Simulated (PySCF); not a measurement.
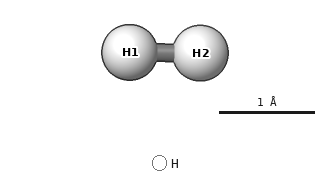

Fig. 1: The starting structure (ball-and-stick view, seen on its broad side; atoms are numbered from 1 in the order of the input).

# H2: geometry relaxation

System: H2.
Method: RKS PBE0-D4/def2-TZVP, density fitting (PySCF 2.14.0).

Input file:
```python
import json, numpy as np
from pyscf import gto, scf, dft, mp, cc
EV, BOHR = 27.211386245988, 0.529177210903
mol = gto.M(atom="""
H 0.717660 -3.176004 -0.290091
H 0.628446 -2.745362 0.314965
""", basis="def2-tzvp", charge=0, spin=0, max_memory=8670, verbose=0)
def mean_field(mol, dm=None):
    mf = dft.RKS(mol, xc="pbe0").density_fit()
    mf.conv_tol = 1e-9; mf.grids.level = 4
    mf.kernel(dm0=dm)
    if not mf.converged: mf = mf.newton().run(mf.mo_coeff, mf.mo_occ)
    assert mf.converged
    return mf
def d4(mol):
    from pyscf.dispersion.dftd4 import DFTD4Dispersion
    real = gto.M(atom=[(mol.atom_pure_symbol(i), mol.atom_coord(i)) for i in range(2)], unit='B', charge=mol.charge, spin=None, basis='def2-svp', verbose=0)
    r = DFTD4Dispersion(real, xc="pbe0", atm=True).get_dispersion(grad=True); return r["energy"], r["gradient"]
def energy_and_gradient(mol, dm=None):
    mf = mean_field(mol, dm); e, g = d4(mol)
    return mf, (mf.e_tot + e) * EV, (mf.nuc_grad_method().kernel()[:2] + g) * EV / BOHR
out = {}
# rational-function steps on a BFGS-updated Hessian; the first Hessian (eV/A^2) comes from GFN2-xTB
H = np.load("h0.npy"); x = mol.atom_coords(unit="A").ravel(); dm = old = None; trust = 0.2; steps = []
for it in range(90):
    mol.set_geom_(x.reshape(-1, 3), unit="A"); mf, e, g = energy_and_gradient(mol, dm); g = g.ravel(); dm = mf.make_rdm1()
    print(f"relax step {it + 1}: E = {e:.6f} eV, largest force component {abs(g).max():.4f} eV/A", flush=True); steps.append([e, x.reshape(-1, 3).tolist(), (-g).reshape(-1, 3).tolist()])
    if abs(g).max() < 0.008: out['converged'] = True; break
    if old is not None:
        s, z = x - old[0], g - old[1]
        if s @ z > 1e-8: H = H + np.outer(z, z) / (s @ z) - np.outer(H @ s, H @ s) / (s @ H @ s)
        trust = max(0.03, trust / 2) if e > old[2] + 1e-4 else min(0.35, trust * 1.3)
    w, V = np.linalg.eigh(H); w = np.maximum(abs(w), 0.08); f = V.T @ g; M = np.diag(np.append(w, 0.0)); M[-1, :-1] = M[:-1, -1] = f
    dx = V @ (-f / (w - np.linalg.eigvalsh(M)[0])); big = np.linalg.norm(dx.reshape(-1, 3), axis=1).max(); dx *= min(1, trust / big)
    old = (x, g, e); x = x + dx
out.update(energy=e, forces=steps[-1][2], positions=steps[-1][1], steps=steps)
out['s2'] = mf.spin_square()[0]; out['nelec'] = mol.nelec
print(f"Total energy {out['energy']:.6f} eV, <S^2> {out['s2']:.4f}")
json.dump(out, open("out.json", "w"), default=float)
```

Run on 4 threads of Arm Neoverse V2, 23 GiB of memory available, shared host.

Run as:
```bash
OMP_NUM_THREADS=4 python run.py
```

Output:
```
relax step 1: E = -31.790730 eV, largest force component 0.0570 eV/A
relax step 2: E = -31.790798 eV, largest force component 0.0075 eV/A
Total energy -31.790798 eV, <S^2> 0.0000
```

Trajectory as extended XYZ (Å, eV, eV/Å), 2 frames, from step=1 to step=2:
```
2
Properties=species:S:1:pos:R:3:forces:R:3 step=1 energy=-31.79073
H     0.7177   -3.1760   -0.2901   -0.0084   0.0406   0.0570
H     0.6284   -2.7454    0.3150    0.0084  -0.0406  -0.0570
2
Properties=species:S:1:pos:R:3:forces:R:3 step=2 energy=-31.79080
H     0.7175   -3.1754   -0.2892    0.0011  -0.0053  -0.0075
H     0.6286   -2.7460    0.3141   -0.0011   0.0053   0.0075
```

Key numbers:

```json
{"quantity": "outcome", "value": "converged"}
{"quantity": "total energy", "value": "−31.7908 eV"}
{"quantity": "largest force (length of the vector) at the end", "value": "0.009 eV/Å"}
{"quantity": "wall time", "value": "0.8 s (CPU time 1 s)"}
{"quantity": "peak memory", "value": "0.17 GiB"}
```
